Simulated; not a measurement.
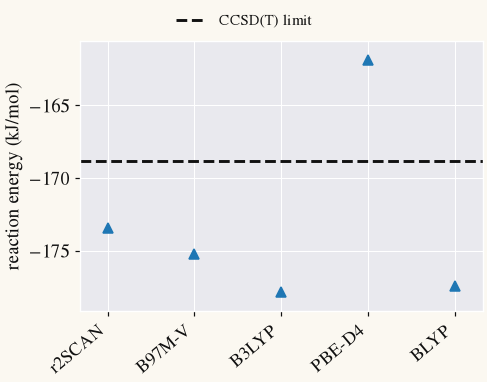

Electronic reaction energy of C₂H₆OSi (CC[Si]O) [singlet] + CH₄O (CO) → CH₄O₂Si (CO[Si]O) [singlet] + C₂H₆ (CC) (SMILES in brackets) at several levels (functionals in def2-TZVPP unless a basis is named), isolated molecules at PBE0-D4 triple-zeta geometries, minima by their frequencies, no zero-point or thermal terms. The line is frozen-core CCSD(T) at the basis limit (MP2 extrapolated from triple and quadruple zeta, plus CCSD(T) less MP2 in a smaller set). No dispersion term is added to r2SCAN, B3LYP and BLYP.

Which level comes closest to the line (CCSD(T) limit), and which misses most?

Closest r2SCAN (−173.5 kJ/mol), against −168.8 kJ/mol; farthest B3LYP (−177.9 kJ/mol).

What range do the values span, the line included?

From −177.9 kJ/mol (B3LYP) to −161.9 kJ/mol (PBE-D4).

Known limits of this run: one conformer of each flexible molecule.
